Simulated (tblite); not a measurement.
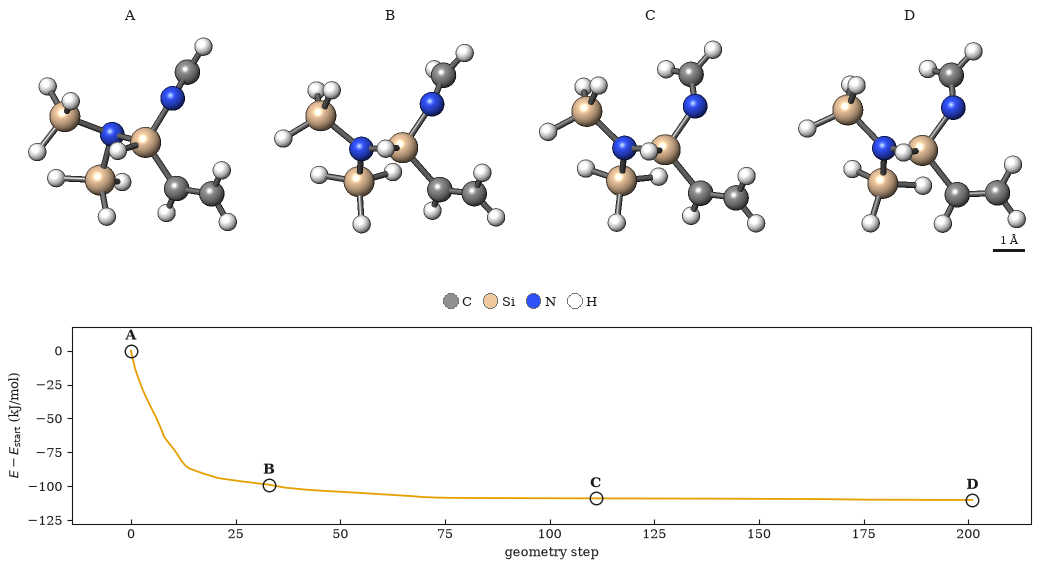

Frames of a relaxation of C₃H₁₂N₂Si₃, marked on the history of the run. Style: ball-and-stick. Shown at a tilt.

These are results of GFN2-xTB geometry optimisation, gas phase (tblite 0.8.0), not measurements. 

**Describe the path.**

After 201 geometry steps the energy has fallen by 110.1 kJ/mol. The atom that moves furthest after the best rigid fit is an H atom (1.31 Å). By element the largest moves are H 1.31 Å, N 0.74 Å, C 0.56 Å, Si 0.44 Å. Among the contacts that change: N–Si 1.808 → 1.740 Å, C–Si 1.833 → 1.875 Å, C–C 1.363 → 1.322 Å, N–Si 1.781 → 1.744 Å. Bond angles that change, for instance: Si–N–Si 105.0° → 119.0°, Si–N–Si 106.1° → 119.9°, C–Si–N 115.2° → 106.2°. Among other motions, groups turn about N–Si by about 35°, C–Si by about 20°. From step 0 to 33: an N atom moves most (0.77 Å), energy −98.9 kJ/mol. From step 33 to 111: an H atom moves most (0.98 Å), energy −10.0 kJ/mol. From step 111 to 201: an H atom moves most (1.01 Å), energy −1.18 kJ/mol.

The GFN2-xTB geometry optimisation behind this (20 atoms in its input) took 2.2 s of wall time on one thread of Intel Xeon Platinum 8488C, with a peak memory of 0.18 GiB. The host was shared, so the time is rough.
